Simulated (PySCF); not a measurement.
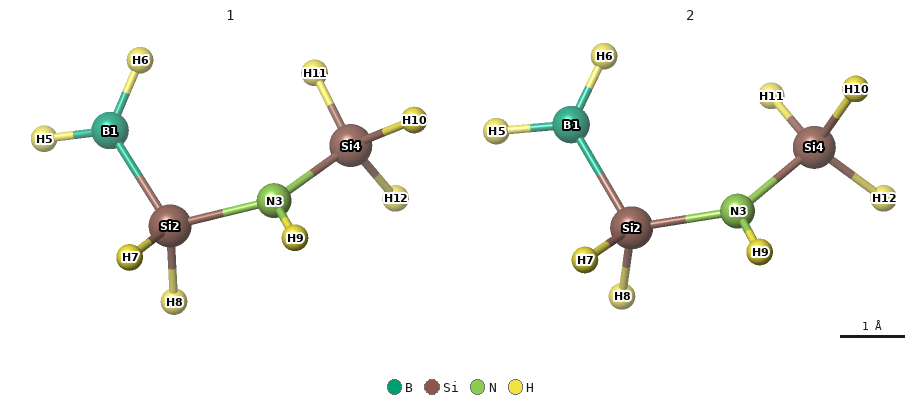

Two geometries of BSi$_{2}$NH$_{8}$, drawn at one scale. One is the start of a relaxation, the other its converged end. The picture is a ball-and-stick view, seen at a tilt.

Computed with PBE0-D3(BJ)/def2-SVP geometry optimisation, gas phase (PySCF 2.14.0, density-fitted response routines). 

Which one is relaxed?

Structure 2 is the relaxed one. The start comes from GFN2-xTB. Its atoms were then displaced at random by about 0.01 Å. The atom that moves furthest after the best rigid fit is H12 (0.59 Å). By element the largest moves are H 0.59 Å, N 0.19 Å, B 0.15 Å, Si 0.06 Å. Near-neighbour distances that change, for instance: B1–H5 1.139 → 1.210 Å, B1–Si2 1.957 → 2.009 Å, Si4–H11 1.443 → 1.493 Å, N3–H9 0.974 → 1.017 Å. Among the angles between lasting bonds that change: B1–Si2–H8 113.0° → 106.7°, N3–Si4–H10 106.4° → 111.9°, B1–Si2–H7 113.8° → 108.7°. Among other motions, groups turn about N3–Si4 by about 30°. Over 13 geometry steps the energy falls by 0.270 eV.

Time and hardware: the PBE0-D3(BJ)/def2-SVP geometry optimisation behind this (12 atoms in its input) needed 43 s of wall time on one thread of Arm Neoverse V2, with a peak memory of 0.43 GiB. The host was shared, so the time is rough.
